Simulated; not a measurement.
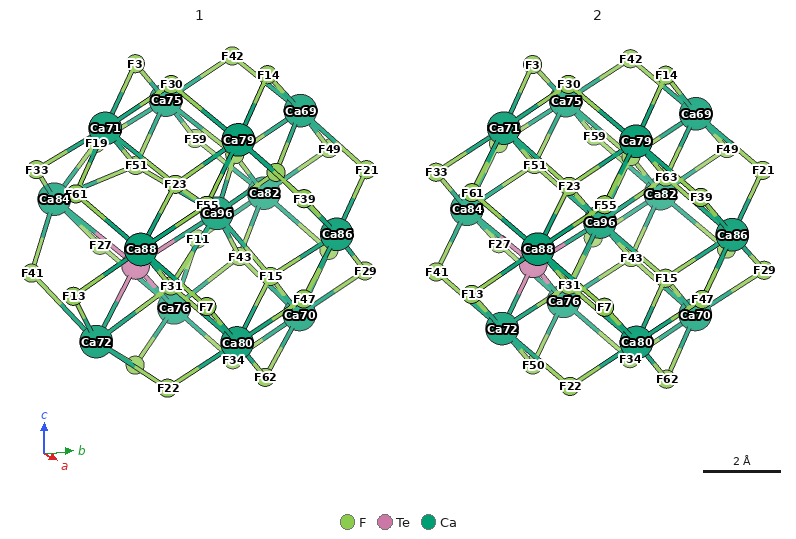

Two geometries of a defect cell of composition F63TeCa32 (cell charge +1), drawn at one scale. One is the start of a relaxation, the other its converged end. The picture is a ball-and-stick view of the atoms within 5.0 Å of the atom that moves most (axes of the cell of the calculation (origin shifted)), seen slightly off an axis.

Method: DFT, PBEsol, PAW, plane waves. Settings: plane-wave cutoff 420 eV; k-point mesh 1 × 1 × 1; mesh shifted by (0.25, 0.25, 0.25); collinear spin; atoms relaxed in a fixed cell; force threshold 0.03 eV/Å; at most 80 steps.

Question: Which geometry has the lower energy?

Answer: Structure 1 is the relaxed one. The largest move is that of a Ca atom, 0.50 Å along [1 1 1]. By element the largest moves are Ca 0.50 Å, F 0.29 Å, Te 0.05 Å. The cell doesn't change. Among the contacts that change: Ca–Te 2.291 → 2.807 Å, Ca–Te 2.309 → 2.814 Å, Ca–Te 2.344 → 2.810 Å, Ca–Te 2.388 → 2.817 Å. Bond angles that change, for instance: Ca–F–Ca 107.8° → 129.3°, Ca–F–Ca 108.2° → 123.0°, Ca–F–Ca 109.6° → 101.7°. Over 6 geometry steps the energy falls by 7.670 eV per cell of the calculation. The largest force component goes from 5.6 to 0.024 eV/Å.

Limits of the set-up: the cell is charged, on a uniform background, and energies carry no finite-size correction.

Timing: the PBEsol relaxation behind this (96 atoms in its input) took 10 s (wall time) on one NVIDIA GB200 GPU, with 8 threads of Arm Neoverse V2. Command: `dft run in.yaml --threads 8 --pin off --max-ram 118750MiB --runs-dir r --events-out ev --progress --plain --backend cuda --devices 0, --max-vram 170GiB`. The host was shared with other jobs. The program was a development build.
